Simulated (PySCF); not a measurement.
# Run report: CH₂Se, property calculation

CH₂Se, SMILES C=[Se], computed with HF/aug-cc-pVDZ, RHF (PySCF 2.14.0).

The run did not end well. The geometry comes from this level: PBE0-D4/def2-TZVP.

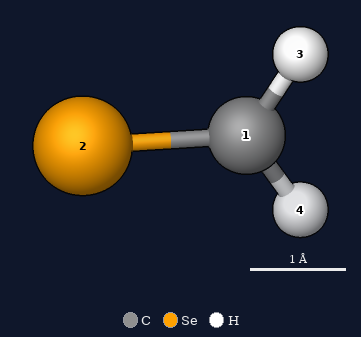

Fig. 1: The structure (ball-and-stick view, seen at a tilt; atoms are numbered from 1 in the order of the input). Bond lengths as drawn: C–H 1.09 Å and C–Se 1.74 Å.

### Input file (input.py)
```python
import numpy
from pyscf import gto, scf, lo

mol = gto.M(
    atom='input.xyz',
    spin=0,
    charge=0,
    verbose=3,
    max_memory=40,
    basis='aug-cc-pvdz',
)

hf = mol.RHF()
hf.conv_tol = 1e-08
hf.max_cycle = 60
hf.direct_scf_tol = 0.0001
hf.kernel()

energy = hf.e_tot
print(f'total energy: {energy:.8f} hartree')
dip = hf.dip_moment()
pop, q = hf.mulliken_pop()
quad = hf.quad_moment()
occ = hf.mo_coeff[:, hf.mo_occ > 0]
iaos = lo.vec_lowdin(lo.iao.iao(mol, occ), hf.get_ovlp())
c = iaos.T @ hf.get_ovlp() @ occ
pop_iao, q_iao = scf.hf.mulliken_pop(lo.iao.reference_mol(mol), (c * hf.mo_occ[hf.mo_occ > 0]) @ c.T, numpy.eye(c.shape[0]), verbose=0)
print('IAO charges', numpy.round(q_iao, 4))
```

### File input.xyz
```
4

C     -0.129440    -0.027430    -0.068180
Se     1.384110     0.293380     0.729180
H     -0.586530    -1.013730    -0.053570
H     -0.668140     0.747780    -0.607410
```

Command:
```bash
OMP_NUM_THREADS=1 python input.py
```

### The program's output
```
SCF not converged.
SCF energy = -2438.89403662152
total energy: -2438.89403662 hartree
Dipole moment(X, Y, Z, Debye):  3.25912,  3.11709,  1.02017
 ** Mulliken pop  **
pop of  0 C 1s            2.00761
pop of  0 C 2s            0.74067
pop of  0 C 3s            0.36465
pop of  0 C 4s           -0.18339
pop of  0 C 2px           0.57973
pop of  0 C 2py           0.78166
pop of  0 C 2pz           0.33620
pop of  0 C 3px          -0.34506
pop of  0 C 3py          -0.14502
pop of  0 C 3pz           0.13799
pop of  0 C 4px           0.15890
pop of  0 C 4py           0.02239
pop of  0 C 4pz           0.02945
pop of  0 C 3dxy         -0.00416
pop of  0 C 3dyz          0.00155
pop of  0 C 3dz^2         0.00847
pop of  0 C 3dxz          0.00924
pop of  0 C 3dx2-y2       0.00156
pop of  0 C 4dxy         -0.01308
pop of  0 C 4dyz         -0.00720
pop of  0 C 4dz^2        -0.00557
pop of  0 C 4dxz          0.03890
pop of  0 C 4dx2-y2      -0.05748
pop of  1 Se 1s           2.00001
pop of  1 Se 2s           2.00080
pop of  1 Se 3s           2.01473
pop of  1 Se 4s           1.18569
pop of  1 Se 5s           1.17242
pop of  1 Se 6s           0.49207
pop of  1 Se 2px          1.99999
pop of  1 Se 2py          2.00000
pop of  1 Se 2pz          2.00000
pop of  1 Se 3px          2.00010
pop of  1 Se 3py          2.00098
pop of  1 Se 3pz          1.99988
pop of  1 Se 4px          0.82673
pop of  1 Se 4py          0.12833
pop of  1 Se 4pz          0.85318
pop of  1 Se 5px          0.86469
pop of  1 Se 5py          0.08916
pop of  1 Se 5pz          0.64868
pop of  1 Se 6px          0.04750
pop of  1 Se 6py         -0.00551
pop of  1 Se 6pz          0.00986
pop of  1 Se 3dxy         1.97536
pop of  1 Se 3dyz         1.99229
pop of  1 Se 3dz^2        1.99124
pop of  1 Se 3dxz         1.97826
pop of  1 Se 3dx2-y2      1.98540
pop of  1 Se 4dxy         0.01526
pop of  1 Se 4dyz         0.00649
pop of  1 Se 4dz^2        0.01147
pop of  1 Se 4dxz         0.01572
pop of  1 Se 4dx2-y2      0.01147
pop of  1 Se 5dxy        -0.03749
pop of  1 Se 5dyz        -0.00043
pop of  1 Se 5dz^2       -0.01297
pop of  1 Se 5dxz        -0.03852
pop of  1 Se 5dx2-y2      0.01575
pop of  2 H 1s            0.62688
pop of  2 H 2s            1.60601
pop of  2 H 3s           -0.04017
pop of  2 H 2px           0.03472
pop of  2 H 2py           0.04082
pop of  2 H 2pz           0.00514
pop of  2 H 3px          -0.11255
pop of  2 H 3py          -0.17873
pop of  2 H 3pz          -0.01223
pop of  3 H 1s            0.69103
pop of  3 H 2s            0.49350
pop of  3 H 3s            0.06574
pop of  3 H 2px           0.03171
pop of  3 H 2py           0.01800
pop of  3 H 2pz           0.01926
pop of  3 H 3px          -0.00784
pop of  3 H 3py           0.00599
pop of  3 H 3pz           0.01615
 ** Mulliken atomic charges  **
charge of    0C =      1.54198
charge of    1Se =     -0.23856
charge of    2H =     -0.96989
charge of    3H =     -0.33354
Traceless quadrupole moment (Debye*A):

IAO charges [-0.9198  0.3802  0.272   0.2676]
```

### Outcome

```tsv
quantity	value
outcome	not converged
total energy	−2438.894037 hartree
basis functions	77
HOMO	−16.57 eV
LUMO	−6.83 eV
dipole moment	4.62 D
hardware	1 thread of Arm Neoverse V1, 24 GiB of memory available, shared host
wall time	22 s
peak memory	0.12 GiB
```

The run did not converge. Its last values are not results.
